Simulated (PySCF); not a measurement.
# C$_{6}$H$_{8}$FOSi (doublet): what the fields show

```xyz
17

C     2.5078    0.0178    0.7112
C     2.3055   -0.1530   -0.7828
O     1.0888    0.4039   -1.2263
Si   -0.4039    0.2910   -0.6444
C    -1.4379    1.2835    0.4914
C    -2.6406    0.6324    0.6183
C    -2.7834   -0.6231   -0.0371
C    -1.6833   -1.0356   -0.7340
F    -1.6474   -2.2071   -1.4213
H     1.7257   -0.5083    1.2558
H     2.4658    1.0712    0.9769
H     3.4741   -0.3843    1.0028
H     2.3262   -1.2144   -1.0528
H     3.0891    0.3678   -1.3416
H    -1.2516    2.2432    0.9374
H    -3.4538    1.0294    1.2037
H    -3.6880   -1.2024    0.0328
```

Geometry: GFN2-xTB.

Level of theory: PySCF, UKS B3LYP, pcH-1 on C F H O Si, non-relativistic, mean-field spin-orbit, GIAO.

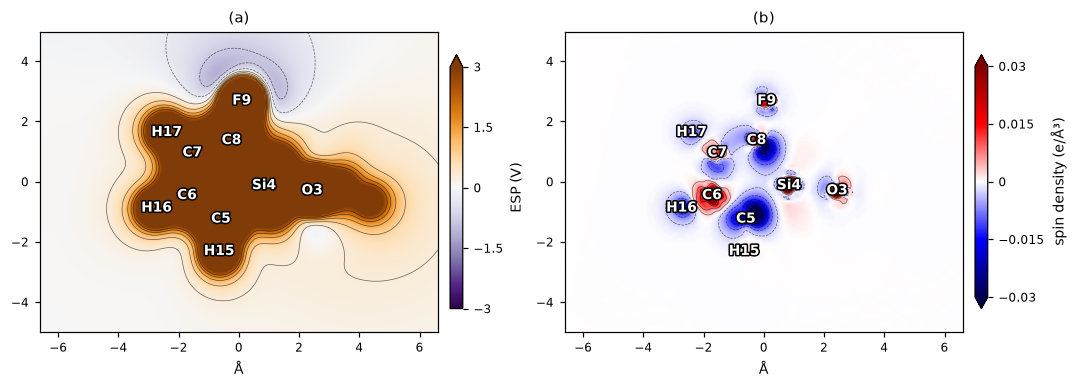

Figure 1. (a) electrostatic potential; (b) spin density (α minus β) on the plane of atoms C8, C7 and H17.

### What does the map show?

The section cuts through O, Si, C, F and H sites. The unpaired spin (1 electron) lies mostly on Si4 (about 0.5), C6 (about 0.2), C7 (about 0.1) and C8 (about 0.1), in electrons by Hirshfeld's partition. In this plane, outside the dense part of the molecule, the potential is most negative (−1.1 V) near F9.

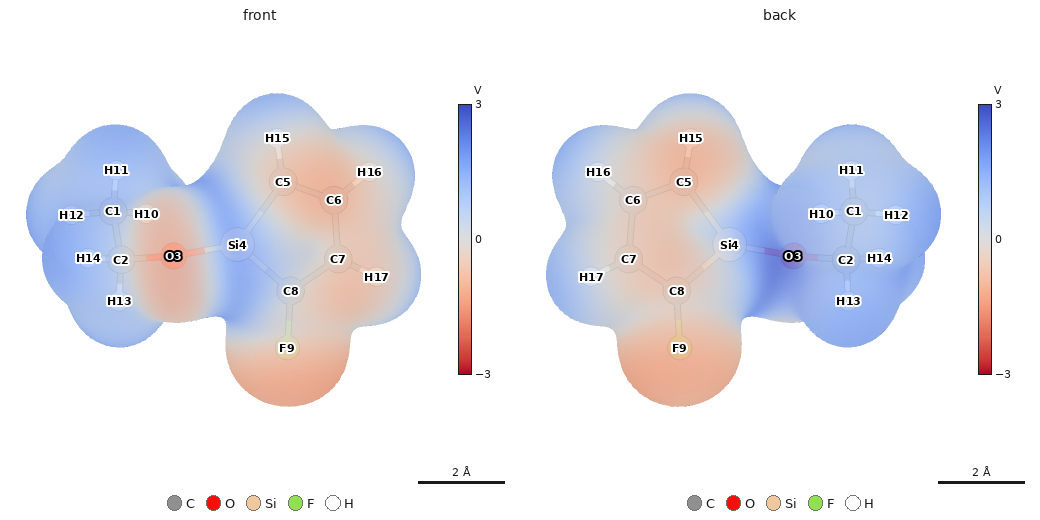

Figure 2. The molecular electrostatic potential painted on the density surface at 0.004 e/bohr³, seen from the front and from behind; the colour scale runs from red (negative) to blue (positive).

### Describe the electrostatic potential map.

The most negative region (about −1.1 V) lies over F9, the most positive (about +2.1 V) over Si4.

Timing: the PySCF run behind this (17 atoms in its input) took 2.3 min (wall time) on one thread of Arm Neoverse V1, with a peak memory of 1.1 GiB. The host was shared with other jobs, which can slow a run.
